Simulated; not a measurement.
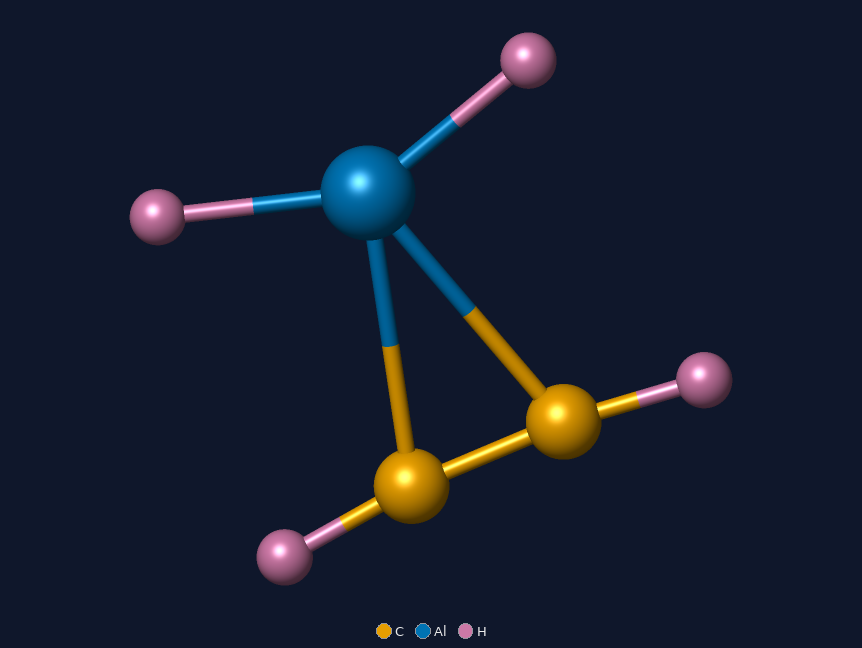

State: charge +1, singlet. Computed geometry: PBE-D4/def2-SVP optimisation. No frequency run is at hand to confirm it as a minimum. Method: RKS PBE-D4/def2-SVP.

> Give the dispersion correction at this level.

−8.2 kJ/mol.

Time and hardware: the run behind this (7 atoms in its input) needed 4.1 s (wall time) on 2 threads of Arm Neoverse V1. The host was shared, so the time is rough. The program was a development build.
